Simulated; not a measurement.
CH₄FO₂Si (doublet)

| atom | x (Å) | y (Å) | z (Å) |
| --- | --- | --- | --- |
| C | -1.4106 | 0.5877 | 0.3539 |
| F | 1.4267 | -0.5064 | -0.8985 |
| O | -0.1518 | 0.5392 | 0.9968 |
| O | 2.4832 | 0.1960 | 1.3927 |
| Si | 1.3395 | 0.6216 | 0.2729 |
| H | -1.6403 | 1.6035 | -0.0142 |
| H | -1.4601 | -0.1131 | -0.4973 |
| H | -2.1828 | 0.3042 | 1.0849 |
| H | 2.4349 | 0.6400 | 2.2489 |

Geometry: B3LYP-D3(BJ)/def2-SVP.

Computed with isolated molecule in a Gaussian basis; Kohn-Sham density functional theory, functional PBE0.

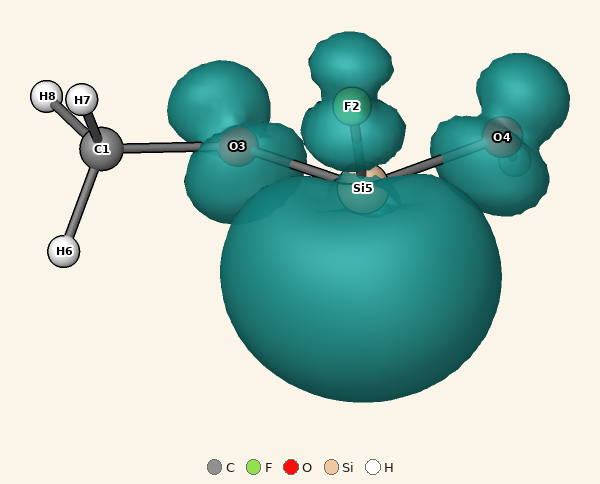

Figure 1. Isosurfaces of the spin density at +0.015 (teal) and −0.015 e/Å³ (pink), seen from one side.

**Where is the unpaired spin?**

The unpaired spin (1 electron) lies mostly on Si5 (about 0.7), O3 (about 0.1) and O4 (about 0.1), in electrons by Hirshfeld's partition.

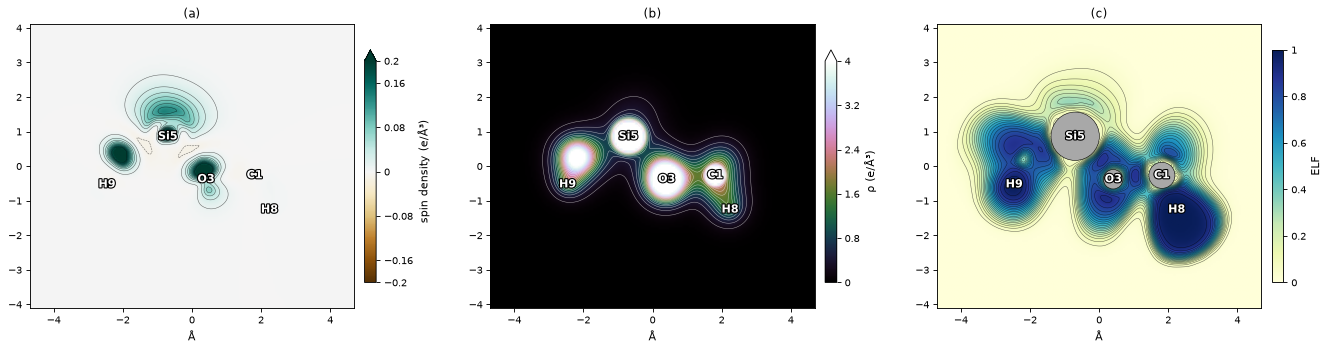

Figure 2. (a) spin density; (b) total electron density; (c) electron localisation function on the plane of atoms C1, O3 and Si5. Grey discs cover the atomic cores in the ELF map.

**Describe what can be read from this map.**

- The section cuts through C, O, Si and H sites.
- C–O (1.41 Å): ρ at the midpoint is about 2 e/Å³, with its minimum of 1.7 e/Å³ about 0.5 Å from C; the ELF peaks at about 0.90 between the atoms, as expected for a polar covalent bond.
- Si–O (1.66 Å): ρ is about 1.1 e/Å³ halfway; the ELF peaks at about 0.85 between the atoms, as expected for a polar covalent bond.
- C–H (1.10 Å): ρ is about 2 e/Å³ halfway; the ELF climbs to about 1 towards the hydrogen, as it does in any bond to H (a covalent bond by its length).
- The ELF also peaks beside O3 and O4, away from the bonds: non-bonding electrons, paired or unpaired.

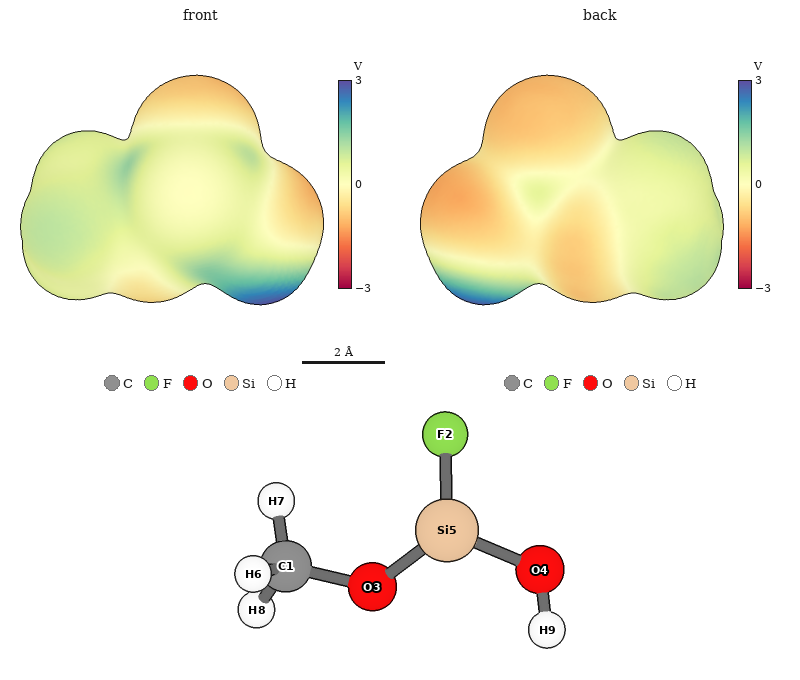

Figure 3. The electrostatic potential painted on the density surface at 0.002 e/bohr³, seen from the front and from behind; red is negative and blue positive. The bare structure is drawn below in the same view.

**Where is the surface potential most negative and most positive?**

The most negative region (about −1.2 V) lies over O4, the most positive (about +2.9 V) over H9. O4 is a likely acceptor of a hydrogen bond.

Time and hardware: the run behind this (9 atoms in its input) took 8.7 s (wall time) on 2 threads of Arm Neoverse V2. Command: `dft run input.yaml --threads 2 --pin off --max-ram 4350MiB --events-out events.jsonl --progress --plain --runs-dir runs`. The host was shared, so the time is rough. The program was a development build.
